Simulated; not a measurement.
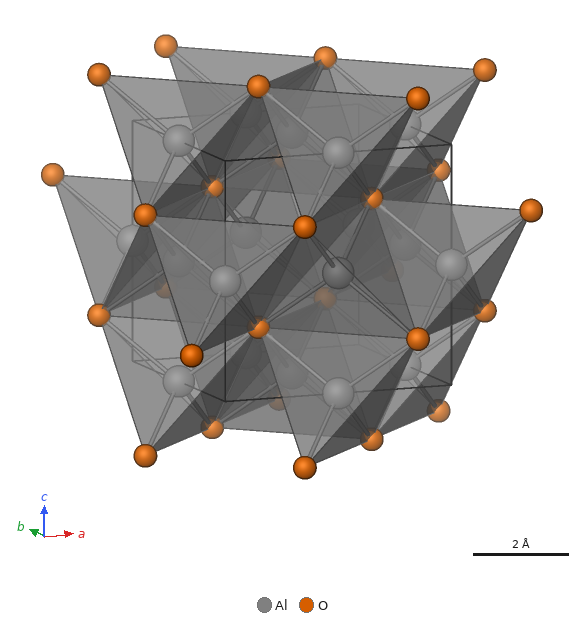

The structure (polyhedral view of the cell of the calculation, seen slightly off an axis; polyhedra are completed across the faces of the cell).

## Single-point calculation, with input and output: Al3O2

- system: Al3O2 (10 atoms in the cell)
- method: DFT PBE, scalar-relativistic, plane waves, PAW, spin-polarised

The structure was made by swapping elements on the sites of another compound; it need not be a known phase. It belongs to a series of runs on one base structure; here: Mg3P2 type (Pn-3m, No. 224).

**Output**
```
Engine: dft, x86_64-unknown-linux-gnu
Pseudopotentials: kind: paw
Pseudopotential: Al, paw, valence charge 3, recommended cutoff 420 eV (normal), Al.paw
Pseudopotential: O, paw, valence charge 6, recommended cutoff 420 eV (normal), O.paw
Functional definition: PBE
  parameter kappa = 0.804
  parameter beta = 0.06672455060314922
  exchange = pbe_x(kappa = kappa, mu = beta*pi^2/3)
  correlation = pbe_c(beta = beta)
Crystal: 10 atoms, lattice volume = 138.125 Å³
Basis set: ecut = 420 eV, 2721 PW (Γ), exchange–correlation on 72×72×72 points (8 copies of the dense FFT grid, shifted against one another)
Bands: 33, of which v1, the nominal top of the filled ones, is band 21 counted from 1 (20 counted from 0)
Symmetry: 48 space group operations
Space group: Pn-3m (ITA 224), of the structure as read, at distance tolerance 5.2e-5 Å
Magnetic group: BNS 224.110 (UNI 1612), of the structure as read, at distance tolerance 5.2e-5 Å
k-points: 10 of 64
Non-local potential: Al, projectors of the file, l = 0: 2, l = 1: 2, l = 2: 1
Non-local potential: O, projectors of the file, l = 0: 2, l = 1: 2, l = 2: 1
PAW form: soft (Blöchl's): semilocal exchange-correlation on the pseudo side does not see the compensation charge
PAW one-centre angular grid: Al, 110 points (default); XC on 64 Gauss nodes
PAW one-centre angular grid: O, 110 points (default); XC on 64 Gauss nodes
Initial density: superposition of atomic densities (chi_scale 0.1, normalization cell, long waves kept (reshape's long-wave potential 0.01 eV rms))
Starting moments: Σ|m| = 4 μB on 4 of 10 sites
Initial wavefunctions: pseudopotential atomic-orbital guess
Functional: x = pbe(κ = 0.804, μ = 0.2195149727645171), c = pbe(β = 0.06672455060314922)
iter 1 solved again at ethr=2.68e-3 eV; its pass at ethr=3.10e-3 eV (dr2=1.12e0 eV) is discarded
SCF iter   1: F=—  HF=-5487.606841 eV  |F-HF|=—  |Δ(HF+E_count)|=         —  Δρ=3.81e-2 (↑3.81e-2 ↓3.54e-2)  dr2=1.13e0  dr2_m=1.47e0  M=1.394 μB ∫|m|=1.572 μB  β_m=0.30  ethr=2.68e-3  ⟨swp⟩=1.1  Hψ=4011  notcnv=0
preconditioner: auto → Kerker (q_TF=auto, 2.237 Å⁻¹)  [metal: Δε(μ)=0.044 eV  Ē_g=8.331 eV  σ=0.100 eV  W_gap=0.24  n_scr=26 (ndim 8)  ℏωp=18.4 eV  f_vac=0.000  D(μ)=4.78/eV (n_scr^D=32)]
spin=Collinear: Kerker preconditioning applied to the charge; magnetization (m = ρ↑ − ρ↓) channel mixes plain (no charge-response kernel on spin).
SCF iter   2: F=—  HF=-5487.953185 eV  |F-HF|=—  |Δ(HF+E_count)|=   3.46e-1  Δρ=2.91e-2 (↑2.91e-2 ↓2.88e-2)  dr2=7.64e-1  dr2_m=9.14e-1  M=1.251 μB ∫|m|=1.401 μB  β_m=0.30  ethr=2.68e-3  ⟨swp⟩=1.0  Hψ=660  notcnv=0
SCF iter   3: F=—  HF=-5488.003500 eV  |F-HF|=—  |Δ(HF+E_count)|=   5.03e-2  Δρ=2.16e-2 (↑2.08e-2 ↓2.16e-2)  dr2=3.19e-2  dr2_m=5.64e-1  M=1.115 μB ∫|m|=1.239 μB  β_m=0.30  ethr=1.82e-3  ⟨swp⟩=2.0  Hψ=888  notcnv=0
SCF iter   4: F=—  HF=-5488.126787 eV  |F-HF|=—  |Δ(HF+E_count)|=   1.23e-1  Δρ=1.69e-2 (↑1.68e-2 ↓1.69e-2)  dr2=1.64e-2  dr2_m=3.55e-1  M=1.029 μB ∫|m|=1.125 μB  β_m=0.30  ethr=7.59e-5  ⟨swp⟩=2.2  Hψ=1026  notcnv=0  defer=1
SCF iter   5: F=—  HF=-5488.211170 eV  |F-HF|=—  |Δ(HF+E_count)|=   8.44e-2  Δρ=1.36e-2 (↑1.36e-2 ↓1.29e-2)  dr2=3.27e-3  dr2_m=2.22e-1  M=0.960 μB ∫|m|=1.035 μB  β_m=0.30  ethr=3.89e-5  ⟨swp⟩=2.4  Hψ=1014  notcnv=0  defer=3
SCF iter   6: F=—  HF=-5488.256383 eV  |F-HF|=—  |Δ(HF+E_count)|=   4.52e-2  Δρ=1.07e-2 (↑1.03e-2 ↓1.07e-2)  dr2=9.64e-4  dr2_m=1.39e-1  M=0.910 μB ∫|m|=0.967 μB  β_m=0.30  ethr=7.79e-6  ⟨swp⟩=2.1  Hψ=937  notcnv=0  defer=3
SCF iter   7: F=—  HF=-5488.284825 eV  |F-HF|=—  |Δ(HF+E_count)|=   2.84e-2  Δρ=8.43e-3 (↑8.33e-3 ↓8.43e-3)  dr2=2.40e-4  dr2_m=8.87e-2  M=0.867 μB ∫|m|=0.909 μB  β_m=0.30  ethr=2.30e-6  ⟨swp⟩=2.1  Hψ=992  notcnv=0  defer=3
Mixer restart at iter 7: flushing history
spin-set hold released at iteration 7 (site moments contracting): the magnetisation degrees of freedom join the quasi-Newton model from the next iteration; the mixer history was flushed
SCF iter   8: F=—  HF=-5488.302152 eV  |F-HF|=—  |Δ(HF+E_count)|=   1.73e-2  Δρ=6.73e-3 (↑6.67e-3 ↓6.73e-3)  dr2=1.35e-4  dr2_m=5.67e-2  M=0.831 μB ∫|m|=0.863 μB  β_m=0.54  ethr=5.72e-7  ⟨swp⟩=3.2  Hψ=1152  notcnv=0  defer=3
SCF iter   9: F=—  HF=-5488.331485 eV  |F-HF|=—  |Δ(HF+E_count)|=   2.93e-2  Δρ=1.40e-3 (↑1.39e-3 ↓1.40e-3)  dr2=1.98e-5  dr2_m=2.45e-3  M=0.686 μB ∫|m|=0.695 μB  β_m=0.82  ethr=3.22e-7  ⟨swp⟩=3.1  Hψ=1400  notcnv=0  defer=3
SCF iter  10: F=—  HF=-5488.333280 eV  |F-HF|=—  |Δ(HF+E_count)|=   1.79e-3  Δρ=2.87e-4 (↑2.85e-4 ↓2.87e-4)  dr2=1.19e-5  dr2_m=1.02e-4  M=0.614 μB ∫|m|=0.618 μB  β_m=0.91  ethr=4.72e-8  ⟨swp⟩=3.0  Hψ=1473  notcnv=0  defer=70
SCF iter  11: F=—  HF=-5488.333661 eV  |F-HF|=—  |Δ(HF+E_count)|=   3.81e-4  Δρ=1.54e-4 (↑1.10e-4 ↓1.54e-4)  dr2=1.01e-5  dr2_m=1.97e-5  M=0.561 μB ∫|m|=0.564 μB  β_m=0.96  ethr=2.84e-8  ⟨swp⟩=3.0  Hψ=1265  notcnv=0  defer=70
SCF iter  12: F=—  HF=-5488.333695 eV  |F-HF|=—  |Δ(HF+E_count)|=   3.44e-5  Δρ=1.58e-4 (↑1.58e-4 ↓8.81e-5)  dr2=4.71e-5  dr2_m=7.60e-6  M=0.527 μB ∫|m|=0.529 μB  β_m=0.96  ethr=2.41e-8  ⟨swp⟩=3.2  Hψ=1171  notcnv=0  defer=70
SCF iter  13: F=—  HF=-5488.333736 eV  |F-HF|=—  |Δ(HF+E_count)|=   4.00e-5  Δρ=4.13e-5 (↑4.13e-5 ↓4.12e-5)  dr2=9.05e-8  dr2_m=2.14e-6  M=0.494 μB ∫|m|=0.497 μB  β_m=0.98  ethr=2.41e-8  ⟨swp⟩=2.6  Hψ=1102  notcnv=0  defer=70
SCF iter  14: F=—  HF=-5488.333747 eV  |F-HF|=—  |Δ(HF+E_count)|=   1.16e-5  Δρ=1.11e-5 (↑1.11e-5 ↓9.82e-6)  dr2=1.16e-7  dr2_m=1.23e-7  M=0.472 μB ∫|m|=0.475 μB  β_m=0.99  ethr=2.15e-10  ⟨swp⟩=10.7  Hψ=3980  notcnv=0
iter 15 did not close the SCF: its close was put off for a magnetic moment that had not settled (scf_convergence_deferred on its scf_iter line)
SCF iter  15: F=-5488.333748 eV  HF=-5488.333748 eV  |F-HF|=2.58e-8  |Δ(HF+E_count)|=   5.13e-7  Δρ=5.11e-6 (↑5.11e-6 ↓4.57e-6)  dr2=4.63e-9  dr2_m=2.90e-8  M=0.462 μB ∫|m|=0.464 μB  β_m=0.99  ethr=2.15e-10  ⟨swp⟩=3.0  Hψ=2847  notcnv=0
iter 16 did not close the SCF: its close was put off for a magnetic moment that had not settled (scf_convergence_deferred on its scf_iter line)
SCF iter  16: F=-5488.333748 eV  HF=-5488.333748 eV  |F-HF|=2.32e-9  |Δ(HF+E_count)|=   1.47e-7  Δρ=1.39e-6 (↑1.39e-6 ↓1.30e-6)  dr2=1.09e-9  dr2_m=2.18e-9  M=0.464 μB ∫|m|=0.467 μB  β_m=1.00  ethr=1.10e-11  ⟨swp⟩=1.0  Hψ=2082  notcnv=0
SCF iter  17: F=-5488.333748 eV  HF=-5488.333748 eV  |F-HF|=6.64e-11  |Δ(HF+E_count)|=   1.26e-8  Δρ=1.54e-7 (↑1.54e-7 ↓1.21e-7)  dr2=7.47e-11  dr2_m=1.71e-11  M=0.465 μB ∫|m|=0.468 μB  ethr=2.59e-12  ⟨swp⟩=1.3  Hψ=2128  notcnv=0
SCF 1 converged in 17 iterations: F = -5488.333748 eV  dr2 = 7.47e-11
  greatest PAW one-centre occupation: 0.891 electrons in one spin orbital (limit 2), on the O atom at site 8 (counted from 0), in its partial waves of l = 0
```

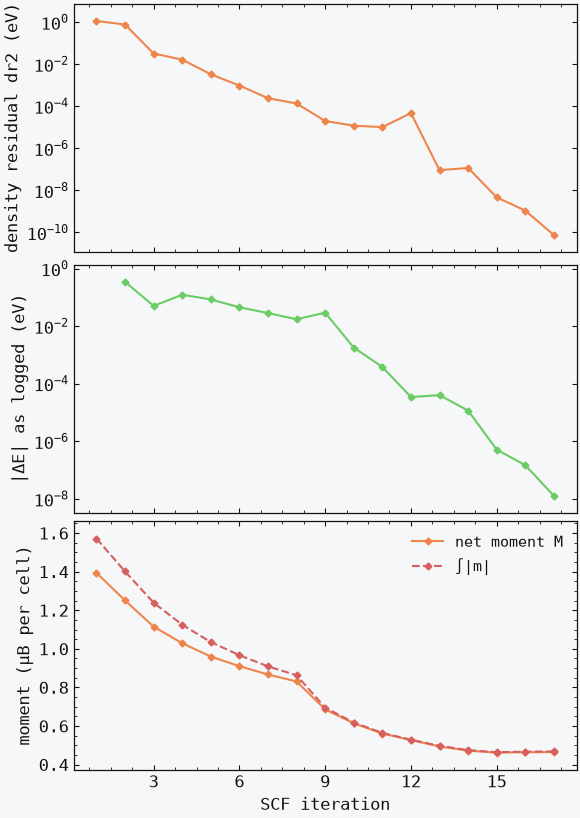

Convergence of the self-consistent field: density residual dr2, size of the energy change and magnetic moment against the SCF iteration. The residual comes down, with one marked jump up, by a factor of about 5, at step 12. The net moment goes from 1.4 to 0.5 μB per cell.

```
SCF converged after 17 iterations
Magnetization: 0.4655 μB (21.2327 up, 20.7673 down)
Absolute magnetization: 0.4679 μB (∫|ρ↑−ρ↓|, with the PAW one-centre terms)
Spin contamination: 0.0023 ħ² per cell (⟨S²⟩ above its minimum at these occupations)
Per-site moments (μB) at R_I (Å): [(0.012425382137340258, 0.9233122460333586), (0.012425382137340275, 0.9233122460333586), (0.012425382137340214, 0.9233122460333586), (0.012425382137340192, 0.9233122460333586), (0.012425382137340192, 0.9233122460333586), (0.012425382137340272, 0.9233122460333586), (0.041953845281040354, 0.9233122460333586), (0.041953845281040264, 0.9233122460333586), (0.04195384528104031, 0.9233122460333586), (0.041953845281040375, 0.9233122460333586)]
Free energy (F): -5488.333748 eV
Harris-Foulkes:  -5488.333748 eV  (|F-HF|=6.64e-11)
Internal energy: -5488.293156 eV  (E = F + TS)
E sigma→0 (E₀):  -5488.313452 eV
Entropy (-TS):   -0.040592 eV (-4.059 meV/atom)
Fermi energy:    7.835858 eV
--- Per-component energies (eV) ---
  E_band       = -19.330833
  E_kinetic    = 835.440039
  E_local      = -1752.375364  (includes V_loc(G=0)·N_el)
  E_nonlocal   = 252.625806
  E_hartree    = 677.358326
  E_xc         = -533.428219
  E_vxc        = -550.285002  (∫ρ·V_xc dr)
  E_paw        = -3431.312201  (= ΣΔE_a)
  E_vpaw       = -159.462198  (= ΣTr[D̂ρ^β])
  E_aug_tail   = 0.009085  (compensation charges beyond the density's cutoff)
  E_ewald      = -1536.610627
  E_smearing   = -0.040592  (= −TS)
  E_closure    = -0.000000  (closes the sum)
  Σ components = -5488.333748   (vs F -5488.333748, Δ=0.00e0)
--- Forces (eV/Å), atoms counted from 1 ---
  atom   1  Al     0.00000000     0.00000000     0.00000000
  atom   2  Al     0.00000000     0.00000000     0.00000000
  atom   3  Al     0.00000000     0.00000000    -0.00000000
  atom   4  Al     0.00000000     0.00000000     0.00000000
  atom   5  Al     0.00000000     0.00000000    -0.00000000
  atom   6  Al     0.00000000     0.00000000    -0.00000000
  atom   7  O      0.00000000     0.00000000     0.00000000
  atom   8  O      0.00000000    -0.00000000     0.00000000
  atom   9  O      0.00000000     0.00000000    -0.00000000
  atom  10  O      0.00000000    -0.00000000     0.00000000
  max |Σ_I F_I| component: 5.78e-19 eV/Å
--- Stress (GPa, compression-positive) ---
        4.359590       0.000000       0.000000
        0.000000       4.359590       0.000000
       -0.000000      -0.000000       4.359590
  P = ⅓ Tr σ = 4.3596 GPa (43.596 kbar)
--- Band table (eV; the first three rows and the last of 20) ---
  k-point 0 ↑: bands = ["-12.8386", "-12.2964", "-12.2964", "-12.2964", "-1.6483", "-1.6483", "0.5318", "0.5318", "0.5318", "1.0918", "1.3010", "1.4944", "1.4944", "1.4944", "2.7002", "2.7002", "2.7002", "5.2957", "5.2957", "5.2957", "7.3058", "7.3058", "9.0137", "9.0137", "10.9946", "10.9946", "10.9946", "11.3793", "11.7522", "11.7522", "11.7522", "11.9464", "13.3810"]
  k-point 1 ↑: bands = ["-12.7622", "-12.3789", "-12.2945", "-12.2945", "-1.4540", "-1.4064", "0.0956", "0.1263", "0.5145", "0.5145", "1.1893", "1.3627", "1.3627", "1.9502", "2.6102", "2.6102", "3.3735", "5.3898", "6.0373", "6.0373", "7.6767", "7.7627", "8.7830", "8.8835", "10.0597", "10.0597", "10.6668", "11.5303", "11.5893", "11.5893", "11.5985", "12.0115", "13.3549"]
  k-point 2 ↑: bands = ["-12.5735", "-12.5735", "-12.2926", "-12.2926", "-0.8612", "-0.8612", "-0.7430", "-0.7430", "0.4789", "0.4789", "1.2835", "1.2835", "1.5254", "1.5254", "2.5190", "2.5190", "4.7613", "4.7613", "7.2230", "7.2230", "8.4416", "8.4416", "8.4693", "8.4693", "8.7033", "8.7033", "10.6501", "10.6501", "11.4839", "11.4839", "12.1960", "12.1960", "13.2455"]
  k-point 9 ↓: bands = ["-12.3829", "-12.3829", "-12.3829", "-12.2722", "-1.7554", "-1.7554", "-1.7554", "0.6190", "1.4446", "1.4446", "1.4446", "1.6490", "1.6490", "2.8440", "2.8440", "2.8440", "4.2528", "4.2528", "4.2528", "8.2945", "8.2945", "8.2945", "9.0645", "9.0858", "9.5513", "9.5513", "9.5513", "11.4907", "11.4907", "13.3552", "13.3552", "13.3552", "13.8086"]
--- Löwdin populations: 10 sites ---
  site symbol       q [e]    m [muB]
     0     Al      2.4182     0.0439
     1     Al      2.4182     0.0439
     2     Al      2.4182     0.0439
     3     Al      2.4182     0.0439
     4     Al      2.4182     0.0439
     5     Al      2.4182     0.0439
     6      O      6.7188     0.0430
     7      O      6.7188     0.0430
     8      O      6.7188     0.0430
     9      O      6.7188     0.0430
  spilling = 0.014652 (of n_electrons = 42.000000)
```

**File populations.tsv**
```
# site	symbol	l	j	q_up	q_dn
# orbitals = lowdin
# n_electrons = 42.000000
# spilling = 0.014652
0	Al	0_3S	-	0.402283	0.387195
0	Al	1_3P	-	0.828777	0.799961
1	Al	0_3S	-	0.402283	0.387195
1	Al	1_3P	-	0.828777	0.799961
2	Al	0_3S	-	0.402283	0.387195
2	Al	1_3P	-	0.828777	0.799961
3	Al	0_3S	-	0.402283	0.387195
3	Al	1_3P	-	0.828777	0.799961
4	Al	0_3S	-	0.402283	0.387195
4	Al	1_3P	-	0.828777	0.799961
5	Al	0_3S	-	0.402283	0.387195
5	Al	1_3P	-	0.828777	0.799961
6	O	0_2S	-	0.945321	0.945229
6	O	1_2P	-	2.435582	2.392694
7	O	0_2S	-	0.945321	0.945229
7	O	1_2P	-	2.435582	2.392694
8	O	0_2S	-	0.945321	0.945229
8	O	1_2P	-	2.435582	2.392694
9	O	0_2S	-	0.945321	0.945229
9	O	1_2P	-	2.435582	2.392694
```

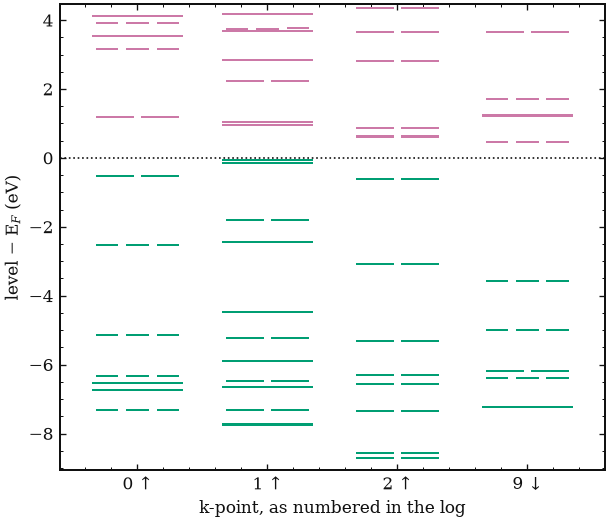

Kohn–Sham levels near the Fermi level (dotted) at the few k-points that the log prints; levels within 0.02 eV of each other stand side by side. The system is metallic on the full mesh.

This output came from the following input.

**The input**
```yaml
crystal:
  lattice:
    - [5.1692079883, 0.0, 0.0]
    - [0.0, 5.1692079883, 0.0]
    - [0.0, 0.0, 5.1692079883]
  atoms:
    - { symbol: Al, position: [0.0, 0.5, 0.5] }
    - { symbol: Al, position: [0.0, 0.5, 0.0] }
    - { symbol: Al, position: [0.5, 0.0, 0.5] }
    - { symbol: Al, position: [0.0, 0.0, 0.5] }
    - { symbol: Al, position: [0.5, 0.0, 0.0] }
    - { symbol: Al, position: [0.5, 0.5, 0.0] }
    - { symbol: O, position: [0.25, 0.25, 0.25], spin: 1.0 }
    - { symbol: O, position: [0.25, 0.75, 0.75], spin: 1.0 }
    - { symbol: O, position: [0.75, 0.75, 0.25], spin: 1.0 }
    - { symbol: O, position: [0.75, 0.25, 0.75], spin: 1.0 }
basis:
  ecutwfc: 420
kpoints:
  mp_grid: { grid: [4, 4, 4] }
hamiltonian:
  xc: pbe
scf:
  occupations: { method: gaussian, width: 0.1 }
  lower_state_search: "off"
output:
  forces: true
  stress: true
  eigenvalues: true
  populations: true
magnetization:
  spin_polarized: true
```

Launch command:
```bash
dft run input.yaml --threads 1 --pin off --max-ram 2560MiB --backend cpu --events-out ev --progress --plain --runs-dir out
```

**Summary**

```csv
quantity,value
outcome,converged
space group (tolerance 0.01 Å),Pn-3m (224)
electrons treated,42
free energy,−5488.3337 eV
Fermi energy,7.836 eV
gap on the k-point mesh,none (metallic)
net moment of the cell,0.47 μB
integrated absolute moment,0.47 μB
pressure,4.36 GPa
largest force (length of the vector),under 0.001 eV/Å
hardware,"1 thread of Intel Xeon (Granite Rapids), 192 GiB of memory available, shared host"
wall time,6.7 s
peak memory,0.45 GiB
```
